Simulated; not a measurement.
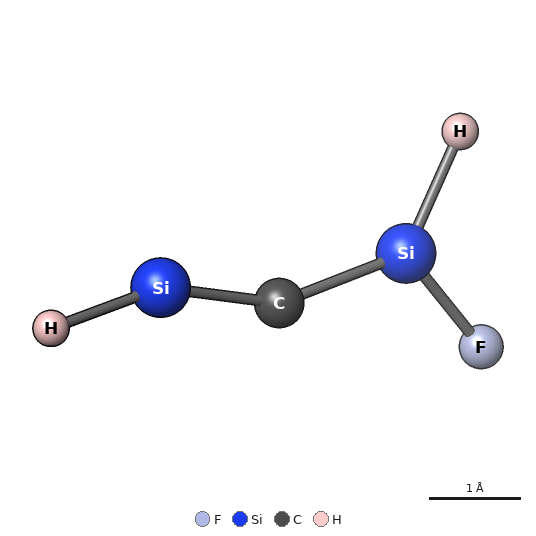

Every bond is drawn as one stick, whatever its order.

Charge +1, singlet. Computed geometry: PBE-D4/def2-SVP optimisation. No frequency run is at hand to confirm it as a minimum.

> Count the atoms of each element.

CH₂FSi₂⁺, 6 atoms: 1 carbon, 2 hydrogen, 1 fluorine and 2 silicon.

> How many sets of symmetry-equivalent atoms are there?

6: 1 F, 1 Si, 1 C, 1 Si, 1 H, 1 H.

Timing: a run of the calculation behind this (6 atoms in its input) took 17 s on 2 threads of Intel Xeon Platinum 8259CL. The host was shared with other jobs. The program was a development build.
